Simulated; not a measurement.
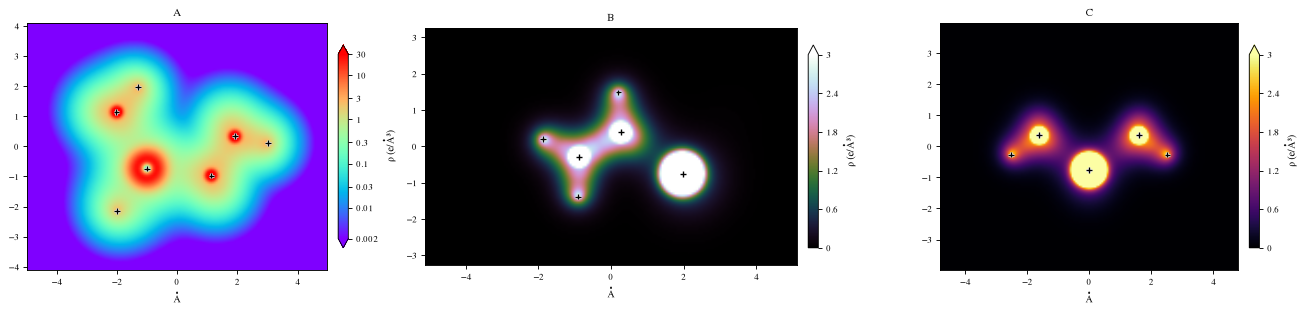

The electron density of 3 systems, each on a plane through atoms (crosses mark nuclei in the plane).

These are results of an electronic-structure code, isolated molecule in a Gaussian basis; Kohn-Sham density functional theory, functional PBE0, not measurements.

System 1: C$_{2}$H$_{7}$Ge (SMILES [CH3][GeH][CH3]) (doublet), the plane of atoms Ge3, C1 and H6. Geometry: PBE0-D3(BJ)/def2-SVP.

```tsv
atom	x (Å)	y (Å)	z (Å)
C	-2.3140	-1.3925	-0.6916
C	-0.0785	0.3287	-2.2579
Ge	-0.8643	-1.4543	-2.0145
H	-1.9222	-1.0300	0.2729
H	-3.1091	-0.7095	-1.0240
H	-2.7483	-2.3906	-0.5397
H	0.2302	-2.4567	-1.5540
H	-0.8389	1.0387	-2.6140
H	0.3187	0.6945	-1.2969
H	0.7433	0.2982	-2.9870
```

System 2: C$_{3}$H$_{9}$Sn (charge +1), the plane of atoms C2, Sn4 and C3. Geometry: B3LYP-D3(BJ)/def2-SVP; core potentials replace the inner electrons of Sn.

```xyz
13

C    -1.2976    0.9232    1.8308
C    -0.2489    2.0317    1.8116
C     0.1834    1.3109   -1.8987
Sn    0.6721    2.3849   -0.1125
H    -1.7007    0.8280    2.8516
H    -0.8780   -0.0556    1.5541
H    -2.1466    1.1380    1.1647
H    -0.6518    3.0185    2.1012
H     0.6034    1.8385    2.4868
H     1.8799    3.5999   -0.2548
H     1.1011    0.8243   -2.2661
H    -0.5980    0.5674   -1.6963
H    -0.1541    2.0389   -2.6535
```

System 3: C$_{2}$H$_{3}$GaZn, the plane of atoms Ga3, C1 and H5. Geometry: PBE0-D3(BJ)/pcseg-1.

```yaml
atoms:
  - { symbol: C, position_ang: [-0.9444, 2.6569, -0.1515] }
  - { symbol: C, position_ang: [0.0670, 2.7598, -1.0252] }
  - { symbol: Ga, position_ang: [-2.2101, 4.2673, -0.0577] }
  - { symbol: Zn, position_ang: [-4.5744, 2.6177, 0.1763] }
  - { symbol: H, position_ang: [-0.9957, 1.7320, 0.4351] }
  - { symbol: H, position_ang: [0.8193, 1.9787, -1.1792] }
  - { symbol: H, position_ang: [0.2021, 3.6506, -1.6516] }
```

> Which map belongs to which system?

Panel A is system 2, C$_{3}$H$_{9}$Sn: the plane holds C, Sn and H. C–C (1.53 Å): the density is about 1.6 e/Å³ at the midpoint. Panel B is system 3, C$_{2}$H$_{3}$GaZn: the plane holds C, Ga and H. C–C (1.34 Å): ρ at the midpoint is about 2.3 e/Å³. Panel C is system 1, C$_{2}$H$_{7}$Ge: the plane holds C, Ge and H. C–Ge (1.96 Å): ρ at the midpoint is about 0.85 e/Å³.

Timing: 3 timed runs behind this (inputs of 7 to 13 atoms) needed 15 to 17 s of wall time each, on 2 threads of Intel Xeon at 2.5 GHz (Skylake/Cascade Lake). Launch command: `dft run input.yaml --threads 2 --pin off --max-ram 4350MiB --events-out events.jsonl --progress --plain --runs-dir runs`. The hosts were shared, and the program was a development build.
